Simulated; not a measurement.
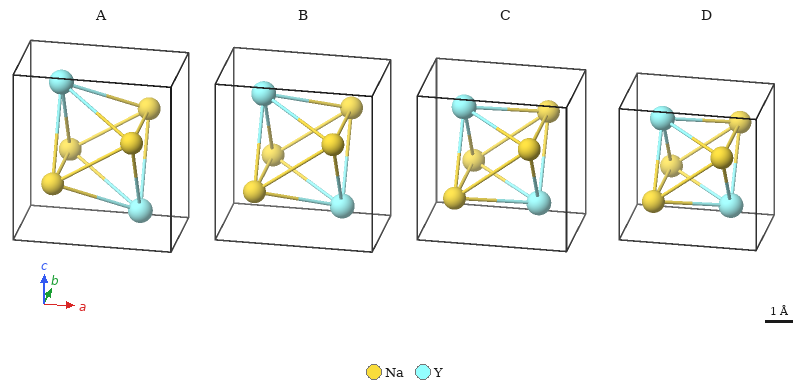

4 geometries from one relaxation of a crystal of NaY (built on the AuCd (B19)_51 type) (coarse preliminary run), in shuffled order. A ball-and-stick model of the cell of the calculation, seen from a free direction.

Case: AuCd (B19) type (Pmma, No. 51).

All numbers below come from DFT PBE, scalar-relativistic, plane waves, PAW. Settings: plane-wave cutoff 420 eV; k-point mesh 4 × 6 × 4; occupations gaussian; smearing width 0.1 eV; no spin polarisation; cell and atoms relaxed; force threshold 0.04 eV/Å; at most 70 steps.

### Put them in the order of the run, from the start to the converged end.

D, C, B, A. They are steps 0, 2, 4, 12, at +322 meV per atom, +62.0 meV per atom, +25.8 meV per atom relative to the last. The energy falls by 322 meV per atom in 9 accepted moves (12 points after the start). The largest force component goes from 0.11 to 0.005 eV/Å. Pressure: 12.33 GPa at the start and 0.01 GPa at the end. The line search rejected the trial step at point 10 of the run, counted from 0. The SCF was repeated twice at an unchanged geometry on a basis and grid sized afresh for the cell, which shifted the energy by 10.5 meV per atom at most. The largest moves relative to the cell, 0.39 Å, are those of Y atoms. Largest moves by element: Y 0.39 Å, Na 0.30 Å. Cell: a 5.203 → 5.998 Å (+15.3 %), b 3.443 → 3.348 Å (−2.8 %), c 5.313 → 6.684 Å (+25.8 %). Volume +41.0 %. Near-neighbour distances that change, for instance: Na–Y 3.161 → 3.811 Å, Na–Y 3.190 → 3.760 Å, Na–Y 3.170 → 3.664 Å, Na–Na 3.274 → 3.547 Å. The space group stays Pmma (No. 51).

The PBE cell relaxation behind this (4 atoms in its input) took 1.8 min (wall time) on one thread of Intel Xeon Platinum 8259CL (Skylake/Cascade Lake), with a peak memory of 0.48 GiB. Command: `dft run input.yaml --threads 1 --pin off --max-ram 2560MiB --backend cpu --events-out ev --progress --plain --runs-dir out`. The host was shared, so the time is rough. The program was a development build.
